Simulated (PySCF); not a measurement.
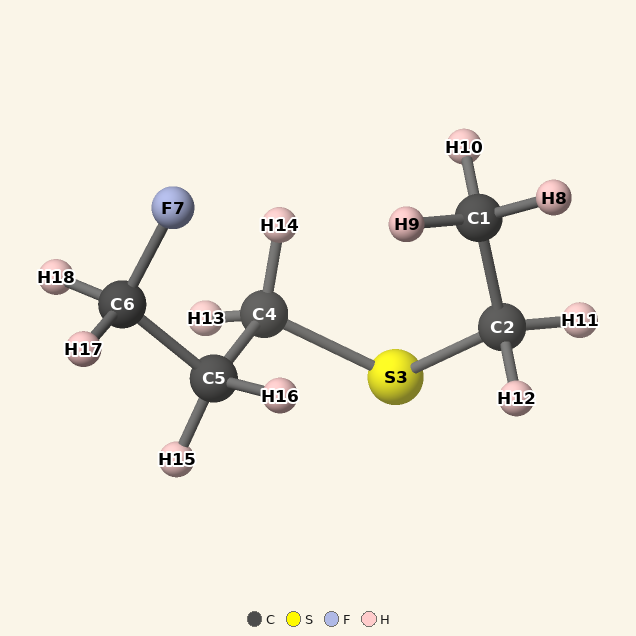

The species has charge +1 and is a spin doublet. The geometry was computed by an optimisation with GFN2-xTB. No frequency run is at hand to confirm it as a minimum. Method: UKS B3LYP, pcH-1 on C F H S, non-relativistic (PySCF 2.14.0).

Give the isotropic hyperfine couplings (Fermi-contact term alone) of C1, C2, S3, C4, C5, C6, F7, H8, H9, H10, H11, H12, H13, H14, H15, H16, H17, H18.

```tsv
atom	isotope	a_iso (MHz)
C1	13C	2.1
C2	13C	−13.7
S3	33S	32.2
C4	13C	−13.9
C5	13C	22.9
C6	13C	0.1
F7	19F	7.3
H8	1H	−2.3
H9	1H	2.3
H10	1H	7.8
H11	1H	57.5
H12	1H	135.8
H13	1H	8.1
H14	1H	47.1
H15	1H	−3.7
H16	1H	−4.1
H17	1H	23.7
H18	1H	−1.5
```

The run warned: orbitally degenerate or nearly so: second-order g, spin-orbit hyperfine and D do not apply.

The PySCF run behind this (18 atoms in its input) took 2 min on one thread of Arm Neoverse N1, with a peak memory of 0.97 GiB. The host was shared with other jobs.
